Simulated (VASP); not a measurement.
# Geometry relaxation, with input and output: Zn₂SnO₃ (part 1 of 6)

Zn₂SnO₃ (12 atoms in the cell), computed with Kohn-Sham DFT of a periodic cell, PBE, VASP PAW PBE potentials, recommended, no spin polarisation (VASP 6.6.1).

The structure was built on a prototype by a generator; it need not be a known phase. The run did not end well.

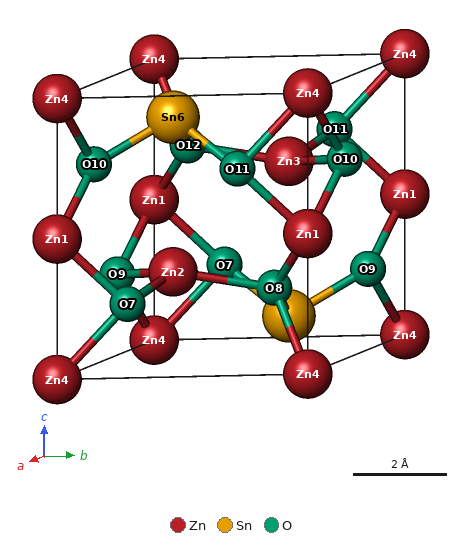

*The input geometry (ball-and-stick view of the cell of the calculation, seen slightly off an axis; atoms are numbered from 1 in the order of the input). An atom can appear more than once, as a periodic image.*

Near neighbours in the periodic cell (some may lie outside the picture): Zn has 6 O at 2.09 to 2.26 Å; Zn has 3 O at 2.23 Å; Sn has 3 O at 2.05 Å; O has 1 Sn at 2.05 Å and 3 Zn at 2.09 to 2.26 Å.

**Outcome**

| quantity | value |
| --- | --- |
| outcome | not converged |
| space group (tolerance 0.01 Å) | P-3 (147) |
| electrons treated | 112 |
| free energy | −54.9572 eV |
| gap on the k-point mesh | 0.90 eV |
| pressure | 0.26 GPa |
| final volume | 166.72 Å³ |
| largest force (length of the vector) at the end | 0.086 eV/Å |
| final cell | a = 5.533 Å, b = 5.533 Å, c = 6.288 Å, α = 90.00°, β = 90.00°, γ = 120.00° |
| hardware | 1 thread of AMD EPYC (Zen 3), 1656 GiB of memory available, shared host |
| wall time | 10 min |
| peak memory | 0.2 GiB |

**What went wrong**

The run did not converge. Its last values are not results.

**INCAR**
```
ALGO = Fast
EDIFF = 1E-4
EDIFFG = -0.08
ENCUT = 520
GGA = PE
IBRION = 2
ISIF = 3
ISMEAR = 0
LASPH = True
LCHARG = False
LREAL = Auto
LWAVE = False
NELM = 60
NSW = 24
PREC = Normal
SIGMA = 0.15
```

**KPOINTS**
```
k-points
0
Gamma
  3 3 3
```

**POSCAR**
```
Zn2SnO3
1.0
    5.4800000000      0.0000000000      0.0000000000
   -2.7400000000      4.7458192100      0.0000000000
    0.0000000000      0.0000000000      6.1800000000
Zn Sn O
4 2 6
Direct
    0.0000000000      0.0000000000      0.5000000000
    0.6666666700      0.3333333300      0.3300000000
    0.3333333300      0.6666666700      0.6700000000
    0.0000000000      0.0000000000      0.0000000000
    0.3333333300      0.6666666700      0.1200000000
    0.6666666700      0.3333333300      0.8800000000
    0.0500000000      0.3001000000      0.2700000000
    0.6999000000      0.7499000100      0.2700000000
    0.2500999900      0.9500000000      0.2700000000
    0.7499000100      0.0500000000      0.7300000000
    0.9500000000      0.6999000000      0.7300000000
    0.3001000000      0.2500999900      0.7300000000
```

Run as:
```bash
cat potpaw_PBE.64/Zn/POTCAR potpaw_PBE.64/Sn_d/POTCAR potpaw_PBE.64/O/POTCAR > POTCAR
mpirun -np 1 vasp_std > vasp.out
```

**OSZICAR**
```
N       E                     dE             d eps       ncg     rms          rms(c)
DAV:   1     0.146908141604E+04    0.14691E+04   -0.51448E+04  1115   0.254E+03
DAV:   2     0.263063283003E+03   -0.12060E+04   -0.11520E+04  1072   0.698E+02
DAV:   3    -0.348122409099E+02   -0.29788E+03   -0.28075E+03  1189   0.263E+02
DAV:   4    -0.641024377645E+02   -0.29290E+02   -0.28745E+02  1229   0.881E+01
DAV:   5    -0.650281749084E+02   -0.92574E+00   -0.92163E+00  1200   0.165E+01    0.215E+01
RMM:   6    -0.535650704778E+02    0.11463E+02   -0.42300E+01  1190   0.238E+01    0.135E+01
RMM:   7    -0.535060122258E+02    0.59058E-01   -0.57717E+00  1203   0.131E+01    0.538E+00
RMM:   8    -0.534711814614E+02    0.34831E-01   -0.18293E+00  1242   0.417E+00    0.334E+00
RMM:   9    -0.534477491384E+02    0.23432E-01   -0.26027E-01  1159   0.302E+00    0.574E-01
RMM:  10    -0.534464233522E+02    0.13258E-02   -0.94791E-02  1366   0.117E+00    0.306E-01
RMM:  11    -0.534471723819E+02   -0.74903E-03   -0.14982E-02  1367   0.576E-01    0.175E-01
RMM:  12    -0.534473647131E+02   -0.19233E-03   -0.31548E-03  1121   0.264E-01    0.840E-02
RMM:  13    -0.534472883058E+02    0.76407E-04   -0.85870E-04  1128   0.152E-01
   1 F= -.53447288E+02 E0= -.53439958E+02  d E =-.534473E+02
       N       E                     dE             d eps       ncg     rms          rms(c)
DAV:   1    -0.538070979456E+02   -0.35973E+00   -0.17666E+02  1200   0.692E+01    0.505E+00
RMM:   2    -0.540215803924E+02   -0.21448E+00   -0.59586E+00  1218   0.139E+01    0.247E+00
RMM:   3    -0.540215087006E+02    0.71692E-04   -0.93523E-01  1261   0.549E+00    0.122E+00
RMM:   4    -0.540106271809E+02    0.10882E-01   -0.22905E-01  1254   0.295E+00    0.660E-01
RMM:   5    -0.540091013915E+02    0.15258E-02   -0.53768E-02  1287   0.133E+00    0.192E-01
RMM:   6    -0.540098599438E+02   -0.75855E-03   -0.11477E-02  1443   0.522E-01    0.115E-01
RMM:   7    -0.540099432388E+02   -0.83295E-04   -0.16613E-03  1232   0.231E-01    0.379E-02
RMM:   8    -0.540099788176E+02   -0.35579E-04   -0.51895E-04   862   0.124E-01
   2 F= -.54009979E+02 E0= -.54007506E+02  d E =-.562691E+00
       N       E                     dE             d eps       ncg     rms          rms(c)
DAV:   1    -0.540418467815E+02   -0.31904E-01   -0.16082E+02  1206   0.652E+01    0.477E+00
RMM:   2    -0.542354915747E+02   -0.19364E+00   -0.53220E+00  1215   0.131E+01    0.230E+00
RMM:   3    -0.542332041666E+02    0.22874E-02   -0.82149E-01  1274   0.514E+00    0.114E+00
RMM:   4    -0.542247352520E+02    0.84689E-02   -0.20410E-01  1269   0.276E+00    0.616E-01
RMM:   5    -0.542235189429E+02    0.12163E-02   -0.47845E-02  1288   0.126E+00    0.178E-01
RMM:   6    -0.542242525291E+02   -0.73359E-03   -0.10690E-02  1416   0.493E-01    0.993E-02
RMM:   7    -0.542243306269E+02   -0.78098E-04   -0.15236E-03  1273   0.219E-01    0.351E-02
RMM:   8    -0.542243649257E+02   -0.34299E-04   -0.45051E-04   828   0.111E-01
   3 F= -.54224365E+02 E0= -.54224185E+02  d E =-.777077E+00
       N       E                     dE             d eps       ncg     rms          rms(c)
DAV:   1    -0.548575858586E+02   -0.63326E+00   -0.16154E+02  1209   0.681E+01    0.735E+00
RMM:   2    -0.545516012515E+02    0.30598E+00   -0.84207E+00  1189   0.165E+01    0.301E+00
RMM:   3    -0.545875507779E+02   -0.35950E-01   -0.13240E+00  1248   0.670E+00    0.151E+00
RMM:   4    -0.545678754064E+02    0.19675E-01   -0.31462E-01  1198   0.358E+00    0.106E+00
RMM:   5    -0.545596454790E+02    0.82299E-02   -0.71441E-02  1245   0.156E+00    0.322E-01
RMM:   6    -0.545605449307E+02   -0.89945E-03   -0.27292E-02  1451   0.764E-01    0.278E-01
RMM:   7    -0.545600606827E+02    0.48425E-03   -0.40146E-03  1376   0.353E-01    0.155E-01
RMM:   8    -0.545601340437E+02   -0.73361E-04   -0.25016E-03  1071   0.231E-01    0.586E-02
RMM:   9    -0.545600975287E+02    0.36515E-04   -0.52437E-04  1001   0.126E-01
   4 F= -.54560098E+02 E0= -.54560071E+02  d E =-.335733E+00
       N       E                     dE             d eps       ncg     rms          rms(c)
DAV:   1    -0.546485157211E+02   -0.88382E-01   -0.30393E+01  1264   0.311E+01    0.312E+00
RMM:   2    -0.545991672445E+02    0.49348E-01   -0.15440E+00  1192   0.733E+00    0.146E+00
RMM:   3    -0.546034829253E+02   -0.43157E-02   -0.24299E-01  1228   0.284E+00    0.663E-01
RMM:   4    -0.545997464733E+02    0.37365E-02   -0.61680E-02  1210   0.158E+00    0.489E-01
RMM:   5    -0.545983548635E+02    0.13916E-02   -0.13209E-02  1272   0.663E-01    0.128E-01
RMM:   6    -0.545985519860E+02   -0.19712E-03   -0.47150E-03  1466   0.312E-01    0.111E-01
RMM:   7    -0.545984888972E+02    0.63089E-04   -0.64853E-04  1118   0.141E-01
   5 F= -.54598489E+02 E0= -.54598479E+02  d E =-.374124E+00
       N       E                     dE             d eps       ncg     rms          rms(c)
DAV:   1    -0.549007874056E+02   -0.30224E+00   -0.60355E+01  1224   0.422E+01    0.426E+00
RMM:   2    -0.547707142575E+02    0.13007E+00   -0.21635E+00  1204   0.955E+00    0.163E+00
RMM:   3    -0.547559831375E+02    0.14731E-01   -0.37509E-01  1248   0.351E+00    0.805E-01
RMM:   4    -0.547476755162E+02    0.83076E-02   -0.79361E-02  1292   0.177E+00    0.431E-01
RMM:   5    -0.547462547572E+02    0.14208E-02   -0.22164E-02  1284   0.861E-01    0.149E-01
RMM:   6    -0.547466620866E+02   -0.40733E-03   -0.62182E-03  1408   0.360E-01    0.124E-01
RMM:   7    -0.547465458318E+02    0.11625E-03   -0.98168E-04  1169   0.186E-01    0.525E-02
RMM:   8    -0.547465952325E+02   -0.49401E-04   -0.48212E-04   888   0.101E-01
   6 F= -.54746595E+02 E0= -.54746594E+02  d E =-.148106E+00
       N       E                     dE             d eps       ncg     rms          rms(c)
DAV:   1    -0.553452605842E+02   -0.59871E+00   -0.36892E+02  1226   0.113E+02    0.103E+01
RMM:   2    -0.548656611576E+02    0.47960E+00   -0.14109E+01  1197   0.251E+01    0.382E+00
RMM:   3    -0.548150652227E+02    0.50596E-01   -0.22956E+00  1196   0.886E+00    0.195E+00
RMM:   4    -0.547724868853E+02    0.42578E-01   -0.48080E-01  1246   0.443E+00    0.101E+00
RMM:   5    -0.547635557203E+02    0.89312E-02   -0.12548E-01  1304   0.212E+00    0.317E-01
RMM:   6    -0.547657401215E+02   -0.21844E-02   -0.34299E-02  1493   0.869E-01    0.284E-01
RMM:   7    -0.547655314729E+02    0.20865E-03   -0.46483E-03  1326   0.413E-01    0.107E-01
RMM:   8    -0.547656624529E+02   -0.13098E-03   -0.17658E-03  1135   0.199E-01    0.581E-02
RMM:   9    -0.547656677090E+02   -0.52560E-05   -0.43268E-04   870   0.108E-01
   7 F= -.54765668E+02 E0= -.54765666E+02  d E =-.167179E+00
       N       E                     dE             d eps       ncg     rms          rms(c)
DAV:   1    -0.549260037145E+02   -0.16034E+00   -0.67837E+01  1084   0.407E+01    0.490E+00
RMM:   2    -0.548260836514E+02    0.99920E-01   -0.33870E+00  1184   0.106E+01    0.181E+00
RMM:   3    -0.548193731048E+02    0.67105E-02   -0.59171E-01  1305   0.459E+00    0.102E+00
RMM:   4    -0.548166813875E+02    0.26917E-02   -0.19096E-01  1207   0.239E+00    0.622E-01
RMM:   5    -0.548160496890E+02    0.63170E-03   -0.37024E-02  1308   0.106E+00    0.424E-01
RMM:   6    -0.548160666656E+02   -0.16977E-04   -0.70707E-03  1333   0.408E-01    0.114E-01
RMM:   7    -0.548161811464E+02   -0.11448E-03   -0.15283E-03  1402   0.196E-01    0.505E-02
RMM:   8    -0.548162008043E+02   -0.19658E-04   -0.26250E-04   697   0.835E-02
   8 F= -.54816201E+02 E0= -.54816201E+02  d E =-.217712E+00
       N       E                     dE             d eps       ncg     rms          rms(c)
DAV:   1    -0.548356075392E+02   -0.19426E-01   -0.17884E+01  1218   0.214E+01    0.158E+00
RMM:   2    -0.548596084833E+02   -0.24001E-01   -0.63346E-01  1212   0.434E+00    0.793E-01
RMM:   3    -0.548624768710E+02   -0.28684E-02   -0.90927E-02  1244   0.172E+00    0.360E-01
RMM:   4    -0.548619177047E+02    0.55917E-03   -0.21274E-02  1261   0.900E-01    0.269E-01
RMM:   5    -0.548615292667E+02    0.38844E-03   -0.46622E-03  1190   0.396E-01    0.715E-02
RMM:   6    -0.548616084321E+02   -0.79165E-04   -0.13439E-03  1264   0.166E-01    0.436E-02
RMM:   7    -0.548616072554E+02    0.11767E-05   -0.19092E-04   688   0.772E-02
   9 F= -.54861607E+02 E0= -.54861607E+02  d E =-.454065E-01
       N       E                     dE             d eps       ncg     rms          rms(c)
DAV:   1    -0.548607121123E+02    0.89632E-03   -0.48223E+00  1258   0.110E+01    0.825E-01
RMM:   2    -0.548669437906E+02   -0.62317E-02   -0.17070E-01  1213   0.223E+00    0.398E-01
RMM:   3    -0.548677244377E+02   -0.78065E-03   -0.24365E-02  1252   0.892E-01    0.184E-01
RMM:   4    -0.548676009722E+02    0.12347E-03   -0.57889E-03  1264   0.463E-01    0.137E-01
RMM:   5    -0.548674967277E+02    0.10424E-03   -0.12667E-03  1124   0.202E-01    0.408E-02
RMM:   6    -0.548675144488E+02   -0.17721E-04   -0.36918E-04   847   0.863E-02
  10 F= -.54867514E+02 E0= -.54867514E+02  d E =-.513136E-01
       N       E                     dE             d eps       ncg     rms          rms(c)
DAV:   1    -0.550271689258E+02   -0.15967E+00   -0.17370E+01  1281   0.273E+01    0.338E+00
RMM:   2    -0.548949270074E+02    0.13224E+00   -0.11551E+00  1173   0.671E+00    0.130E+00
RMM:   3    -0.548913431384E+02    0.35839E-02   -0.18939E-01  1210   0.239E+00    0.639E-01
RMM:   4    -0.548861659018E+02    0.51772E-02   -0.47226E-02  1180   0.135E+00    0.407E-01
RMM:   5    -0.548849606471E+02    0.12053E-02   -0.10258E-02  1269   0.566E-01    0.132E-01
RMM:   6    -0.548850629095E+02   -0.10226E-03   -0.39126E-03  1389   0.271E-01    0.108E-01
RMM:   7    -0.548850008272E+02    0.62082E-04   -0.58978E-04  1115   0.129E-01
  11 F= -.54885001E+02 E0= -.54885001E+02  d E =-.174864E-01
       N       E                     dE             d eps       ncg     rms          rms(c)
DAV:   1    -0.548881904619E+02   -0.31276E-02   -0.39098E-01  1392   0.436E+00    0.496E-01
RMM:   2    -0.548856187151E+02    0.25717E-02   -0.25901E-02  1160   0.103E+00    0.199E-01
RMM:   3    -0.548854929079E+02    0.12581E-03   -0.39819E-03  1208   0.349E-01    0.969E-02
RMM:   4    -0.548853603318E+02    0.13258E-03   -0.10193E-03  1059   0.202E-01    0.605E-02
RMM:   5    -0.548853304280E+02    0.29904E-04   -0.24419E-04   713   0.890E-02
  12 F= -.54885330E+02 E0= -.54885330E+02  d E =-.178160E-01
       N       E                     dE             d eps       ncg     rms          rms(c)
DAV:   1    -0.548857651592E+02   -0.40483E-03   -0.46635E-02  1325   0.142E+00    0.182E-01
RMM:   2    -0.548853575609E+02    0.40760E-03   -0.29636E-03  1172   0.343E-01    0.653E-02
RMM:   3    -0.548853485949E+02    0.89660E-05   -0.47646E-04  1062   0.119E-01
  13 F= -.54885349E+02 E0= -.54885348E+02  d E =-.178341E-01
       N       E                     dE             d eps       ncg     rms          rms(c)
DAV:   1    -0.549050745543E+02   -0.19717E-01   -0.53768E+00  1209   0.112E+01    0.874E-01
RMM:   2    -0.548993809720E+02    0.56936E-02   -0.10454E-01  1186   0.199E+00    0.342E-01
RMM:   3    -0.548990644965E+02    0.31648E-03   -0.17150E-02  1262   0.741E-01    0.169E-01
RMM:   4    -0.548987942656E+02    0.27023E-03   -0.42822E-03  1239   0.405E-01    0.107E-01
RMM:   5    -0.548987163215E+02    0.77944E-04   -0.99695E-04  1204   0.172E-01
  14 F= -.54898716E+02 E0= -.54898716E+02  d E =-.133677E-01
       N       E                     dE             d eps       ncg     rms          rms(c)
DAV:   1    -0.549748619454E+02   -0.76068E-01   -0.49406E+01  1200   0.349E+01    0.259E+00
RMM:   2    -0.549319184033E+02    0.42944E-01   -0.94691E-01  1186   0.632E+00    0.105E+00
RMM:   3    -0.549280916881E+02    0.38267E-02   -0.14728E-01  1243   0.219E+00    0.499E-01
RMM:   4    -0.549256055557E+02    0.24861E-02   -0.38211E-02  1247   0.120E+00    0.319E-01
RMM:   5    -0.549249090914E+02    0.69646E-03   -0.85500E-03  1275   0.510E-01    0.897E-02
RMM:   6    -0.549250030409E+02   -0.93949E-04   -0.24081E-03  1483   0.228E-01    0.679E-02
RMM:   7    -0.549249715963E+02    0.31445E-04   -0.33709E-04   909   0.104E-01
  15 F= -.54924972E+02 E0= -.54924971E+02  d E =-.396230E-01
       N       E                     dE             d eps       ncg     rms          rms(c)
DAV:   1    -0.550355943143E+02   -0.11059E+00   -0.20740E+02  1209   0.749E+01    0.516E+00
RMM:   2    -0.549442951009E+02    0.91299E-01   -0.42581E+00  1186   0.140E+01    0.214E+00
RMM:   3    -0.549280888273E+02    0.16206E-01   -0.56885E-01  1202   0.440E+00    0.986E-01
RMM:   4    -0.549170283566E+02    0.11060E-01   -0.15087E-01  1223   0.243E+00    0.629E-01
RMM:   5    -0.549142811718E+02    0.27472E-02   -0.33447E-02  1248   0.102E+00    0.151E-01
RMM:   6    -0.549147763900E+02   -0.49522E-03   -0.97772E-03  1559   0.459E-01    0.129E-01
RMM:   7    -0.549146767638E+02    0.99626E-04   -0.10898E-03  1221   0.194E-01    0.545E-02
RMM:   8    -0.549147107330E+02   -0.33969E-04   -0.48564E-04   903   0.107E-01
  16 F= -.54914711E+02 E0= -.54914710E+02  d E =-.293621E-01
       N       E                     dE             d eps       ncg     rms          rms(c)
DAV:   1    -0.550170454672E+02   -0.10237E+00   -0.90289E+01  1168   0.436E+01    0.352E+00
RMM:   2    -0.549428824867E+02    0.74163E-01   -0.19379E+00  1188   0.748E+00    0.137E+00
RMM:   3    -0.549342428894E+02    0.86396E-02   -0.30223E-01  1373   0.315E+00    0.670E-01
RMM:   4    -0.549307387792E+02    0.35041E-02   -0.73337E-02  1258   0.164E+00    0.413E-01
RMM:   5    -0.549304928116E+02    0.24597E-03   -0.17808E-02  1356   0.716E-01    0.180E-01
RMM:   6    -0.549306505282E+02   -0.15772E-03   -0.44951E-03  1364   0.359E-01    0.102E-01
RMM:   7    -0.549305815767E+02    0.68951E-04   -0.92856E-04  1237   0.169E-01
  17 F= -.54930582E+02 E0= -.54930581E+02  d E =-.452330E-01
       N       E                     dE             d eps       ncg     rms          rms(c)
DAV:   1    -0.549418338654E+02   -0.11183E-01   -0.37597E+00  1152   0.920E+00    0.637E-01
RMM:   2    -0.549401088973E+02    0.17250E-02   -0.61037E-02  1189   0.154E+00    0.227E-01
RMM:   3    -0.549400484954E+02    0.60402E-04   -0.86409E-03  1238   0.523E-01    0.116E-01
RMM:   4    -0.549399204691E+02    0.12803E-03   -0.22174E-03  1264   0.280E-01    0.734E-02
RMM:   5    -0.549398793533E+02    0.41116E-04   -0.51027E-04   968   0.123E-01
  18 F= -.54939879E+02 E0= -.54939879E+02  d E =-.929778E-02
       N       E                     dE             d eps       ncg     rms          rms(c)
DAV:   1    -0.549580818724E+02   -0.18161E-01   -0.16670E+01  1112   0.195E+01    0.134E+00
RMM:   2    -0.549501405901E+02    0.79413E-02   -0.27210E-01  1191   0.332E+00    0.475E-01
RMM:   3    -0.549499075451E+02    0.23304E-03   -0.37801E-02  1247   0.109E+00    0.242E-01
RMM:   4    -0.549494107426E+02    0.49680E-03   -0.99156E-03  1294   0.587E-01    0.158E-01
RMM:   5    -0.549492478132E+02    0.16293E-03   -0.22200E-03  1294   0.252E-01    0.595E-02
RMM:   6    -0.549492683366E+02   -0.20523E-04   -0.56373E-04  1031   0.113E-01
  19 F= -.54949268E+02 E0= -.54949268E+02  d E =-.186868E-01
       N       E                     dE             d eps       ncg     rms          rms(c)
DAV:   1    -0.549807156092E+02   -0.31468E-01   -0.25268E+00  1320   0.101E+01    0.130E+00
RMM:   2    -0.549567503593E+02    0.23965E-01   -0.15117E-01  1130   0.242E+00    0.472E-01
RMM:   3    -0.549557942087E+02    0.95615E-03   -0.25838E-02  1266   0.834E-01    0.234E-01
RMM:   4    -0.549550088996E+02    0.78531E-03   -0.62621E-03  1196   0.441E-01    0.157E-01
RMM:   5    -0.549548588810E+02    0.15002E-03   -0.13684E-03  1209   0.197E-01    0.672E-02
RMM:   6    -0.549548499579E+02    0.89231E-05   -0.56105E-04   997   0.112E-01
  20 F= -.54954850E+02 E0= -.54954849E+02  d E =-.558162E-02
       N       E                     dE             d eps       ncg     rms          rms(c)
DAV:   1    -0.549591953254E+02   -0.43364E-02   -0.35191E-01  1300   0.377E+00    0.462E-01
RMM:   2    -0.549561288567E+02    0.30665E-02   -0.19741E-02  1117   0.895E-01    0.176E-01
RMM:   3    -0.549559699936E+02    0.15886E-03   -0.32842E-03  1251   0.298E-01    0.856E-02
RMM:   4    -0.549558747084E+02    0.95285E-04   -0.83989E-04  1070   0.161E-01
  21 F= -.54955875E+02 E0= -.54955874E+02  d E =-.660637E-02
       N       E                     dE             d eps       ncg     rms          rms(c)
DAV:   1    -0.549558924672E+02    0.77526E-04   -0.30040E-02  1317   0.114E+00    0.141E-01
RMM:   2    -0.549556379063E+02    0.25456E-03   -0.18092E-03  1097   0.283E-01    0.514E-02
RMM:   3    -0.549556276649E+02    0.10241E-04   -0.30464E-04   694   0.882E-02
  22 F= -.54955628E+02 E0= -.54955627E+02  d E =-.635933E-02
       N       E                     dE             d eps       ncg     rms          rms(c)
DAV:   1    -0.549559483220E+02   -0.31042E-03   -0.16646E-02  1304   0.888E-01    0.102E-01
RMM:   2    -0.549558082063E+02    0.14012E-03   -0.10966E-03  1076   0.205E-01    0.312E-02
RMM:   3    -0.549558092223E+02   -0.10160E-05   -0.16728E-04   559   0.647E-02
  23 F= -.54955809E+02 E0= -.54955808E+02  d E =-.654089E-02
       N       E                     dE             d eps       ncg     rms          rms(c)
DAV:   1    -0.549569128108E+02   -0.11046E-02   -0.20527E-01  1078   0.199E+00    0.182E-01
RMM:   2    -0.549571605393E+02   -0.24773E-03   -0.65657E-03  1233   0.478E-01    0.909E-02
RMM:   3    -0.549571838773E+02   -0.23338E-04   -0.18592E-03  1300   0.222E-01    0.435E-02
RMM:   4    -0.549571819452E+02    0.19321E-05   -0.24391E-04   658   0.860E-02
  24 F= -.54957182E+02 E0= -.54957181E+02  d E =-.137272E-02
```
